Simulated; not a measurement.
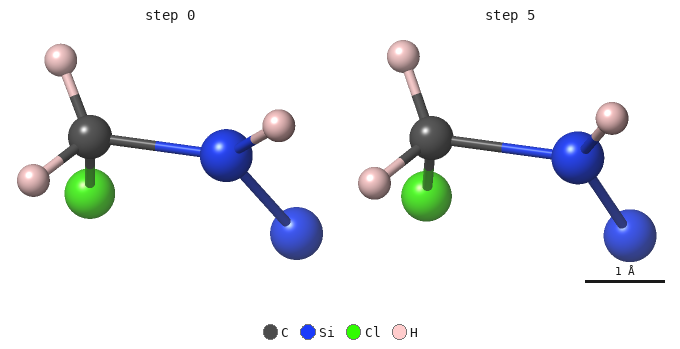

The structure of CH₃ClSi₂ before (left) and after (right) a relaxation, at one scale.

The picture is a ball-and-stick view, seen from a free direction.

It is one of the separated reactants of a reaction.

Theory: RKS PBE-D4/def2-SVP.

Input file:
```yaml
crystal:
  periodic: [false, false, false]
  atoms:
    - {symbol: C, position_ang: [0.638933, 0.176578, 0.325538]}
    - {symbol: Si, position_ang: [-1.704206, -1.542304, -1.097929]}
    - {symbol: Si, position_ang: [-0.996990, 0.427427, -0.357385]}
    - {symbol: Cl, position_ang: [0.755149, -1.560136, 0.004264]}
    - {symbol: H, position_ang: [-1.702466, 1.658689, -0.409329]}
    - {symbol: H, position_ang: [0.787240, 0.264143, 1.371452]}
    - {symbol: H, position_ang: [1.479459, 0.595137, -0.166320]}
basis:
  gaussian: {orbitals: def2-SVP}
hamiltonian: {xc: pbe, dispersion: d4}
relax: {f_tol: 0.03, max_steps: 250}
```

Run as
```bash
dft run in.yaml --threads 2 --pin off --events-out ev --progress --plain --max-ram 4352MiB
```

Question: What changed between the two?

Answer: H5 moves most after the best rigid fit: 0.21 Å. By element the largest moves are H 0.21 Å, Si 0.15 Å, Cl 0.11 Å, C 0.03 Å. Among the contacts that change: C1–Si3 1.790 → 1.924 Å, Si3–H5 1.420 → 1.506 Å, C1–Cl4 1.770 → 1.850 Å, C1–H6 1.060 → 1.108 Å. Bond angles that change, for instance: Si2–Si3–H5 126.8° → 145.0°, C1–Si3–H5 126.1° → 114.6°, C1–Si3–Si2 107.1° → 100.4°. After 5 geometry steps the energy has fallen by 0.519 eV. The largest force component goes from 2.4 to 0.027 eV/Å.

Run time: the run behind this (7 atoms in its input) took 9 s of wall time on 2 threads of Arm Neoverse V2. The host was shared, so the time is rough. The program was a development build.
